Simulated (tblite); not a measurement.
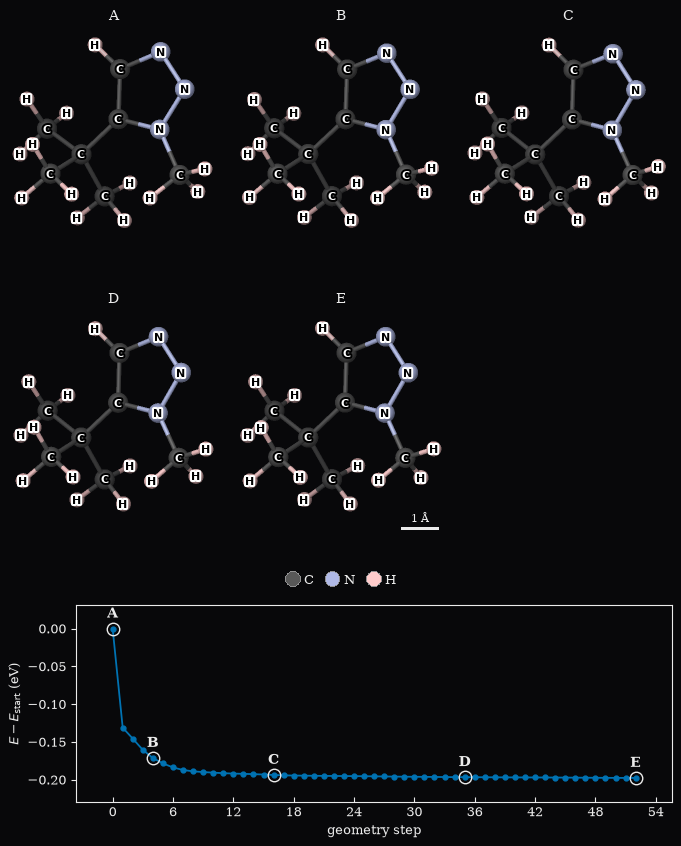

Frames of a relaxation of C7H13N3, marked on the history of the run. The picture is a ball-and-stick view, seen at a tilt.

The calculation used GFN2-xTB geometry optimisation, gas phase in tblite. 

> Describe the path.

Over 52 geometry steps the energy falls by 0.198 eV. The largest move after the best rigid fit is that of an H atom, 0.14 Å. By element the largest moves are H 0.14 Å, N 0.09 Å, C 0.05 Å. Among the contacts that change: N–N 1.330 → 1.277 Å, N–N 1.354 → 1.332 Å, C–N 1.363 → 1.343 Å, C–H 1.106 → 1.088 Å. Bond angles that change, for instance: N–C–H 110.0° → 106.5°, N–C–H 107.6° → 111.0°, N–C–H 109.1° → 111.4°. From step 0 to 4: an N atom moves most (0.05 Å), energy −0.171 eV. From step 4 to 16: an H atom moves most (0.05 Å), energy −0.022 eV. From step 16 to 35: an H atom moves most (0.06 Å), energy −0.003 eV. From step 35 to 52: an H atom moves most (0.07 Å), energy −0.001 eV.

```json
{"step": "0", "E − E(0), eV": "0.0000"}
{"step": "1", "E − E(0), eV": "-0.1311"}
{"step": "2", "E − E(0), eV": "-0.1456"}
{"step": "3", "E − E(0), eV": "-0.1605"}
{"step": "4", "E − E(0), eV": "-0.1712"}
{"step": "5", "E − E(0), eV": "-0.1784"}
{"step": "6", "E − E(0), eV": "-0.1837"}
{"step": "7", "E − E(0), eV": "-0.1871"}
{"step": "8", "E − E(0), eV": "-0.1889"}
{"step": "9", "E − E(0), eV": "-0.1898"}
{"step": "10", "E − E(0), eV": "-0.1906"}
{"step": "12", "E − E(0), eV": "-0.1918"}
{"step": "14", "E − E(0), eV": "-0.1926"}
{"step": "17", "E − E(0), eV": "-0.1942"}
{"step": "19", "E − E(0), eV": "-0.1946"}
{"step": "21", "E − E(0), eV": "-0.1949"}
{"step": "23", "E − E(0), eV": "-0.1951"}
{"step": "25", "E − E(0), eV": "-0.1953"}
{"step": "28", "E − E(0), eV": "-0.1958"}
{"step": "30", "E − E(0), eV": "-0.1961"}
{"step": "32", "E − E(0), eV": "-0.1963"}
{"step": "34", "E − E(0), eV": "-0.1965"}
{"step": "37", "E − E(0), eV": "-0.1967"}
{"step": "39", "E − E(0), eV": "-0.1968"}
{"step": "41", "E − E(0), eV": "-0.1969"}
{"step": "43", "E − E(0), eV": "-0.1970"}
{"step": "45", "E − E(0), eV": "-0.1971"}
{"step": "48", "E − E(0), eV": "-0.1974"}
{"step": "50", "E − E(0), eV": "-0.1975"}
{"step": "52", "E − E(0), eV": "-0.1976"}
```

Run time: the GFN2-xTB geometry optimisation behind this (23 atoms in its input) took 0.3 s of wall time on one thread of AMD EPYC 9R45, with a peak memory of 0.18 GiB. The host was shared with other jobs, which can slow a run.
